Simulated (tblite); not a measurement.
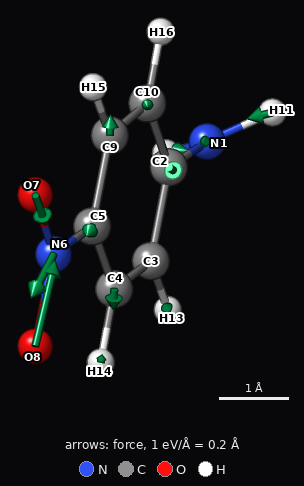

Starting geometry of C6H6N2O2 with the computed forces as green arrows. The picture is a ball-and-stick view, seen from a free direction.

Computed with GFN2-xTB geometry optimisation, gas phase in tblite. 

Is this structure relaxed? If not, where do the atoms go?

It isn't relaxed: the largest force vector, on an O atom, is 6.70 eV/Å. The final displacements follow the starting forces only in part (cosine between the two patterns 0.32). An H atom moves most after the best rigid fit: 0.96 Å. By element the largest moves are H 0.96 Å, O 0.21 Å, N 0.10 Å, C 0.09 Å. Among the contacts that change: N–O 1.395 → 1.218 Å, C–N 1.429 → 1.357 Å, H–N 1.070 → 1.004 Å, N–O 1.268 → 1.218 Å. Bond angles that change, for instance: O–N–O 119.3° → 124.1°, C–C–C 123.1° → 119.8°, C–C–H 123.3° → 120.2°. Among other motions, torsion angles change about C–N by about 65°. After 49 geometry steps the energy has fallen by 162.7 kJ/mol. The run took 0.34 s on 1 thread of Arm Neoverse V1, with other jobs on the host.
